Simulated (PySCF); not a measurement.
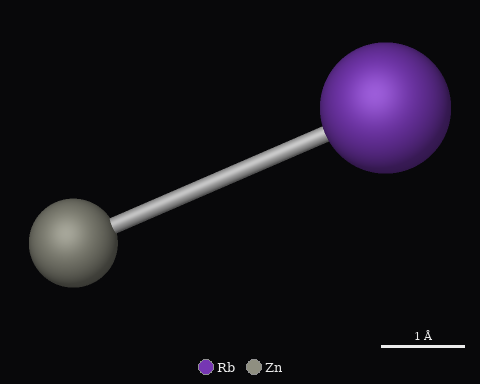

A diatomic species, drawn at its MP2/3-21G bond length. State: charge +1, singlet. Program: PySCF 2.14.0; non-relativistic.

Give the equilibrium distance, the harmonic wavenumber and the dissociation energy to ground-configuration atoms with B3LYP/3-21G; CCSD(T)/3-21G; MP2/3-21G; PBE/3-21G; SCS-MP2/3-21G.

The species is RbZn⁺.

| level | r_e (Å) | ω_e (cm⁻¹) | D_e (eV) |
| --- | --- | --- | --- |
| B3LYP/3-21G | 3.873 | 58 | 0.26 |
| CCSD(T)/3-21G | 4.166 | 46 | 0.18 |
| MP2/3-21G | 4.144 | 48 | 0.20 |
| PBE/3-21G | 3.819 | 63 | 0.32 |
| SCS-MP2/3-21G | 4.155 | 47 | 0.19 |
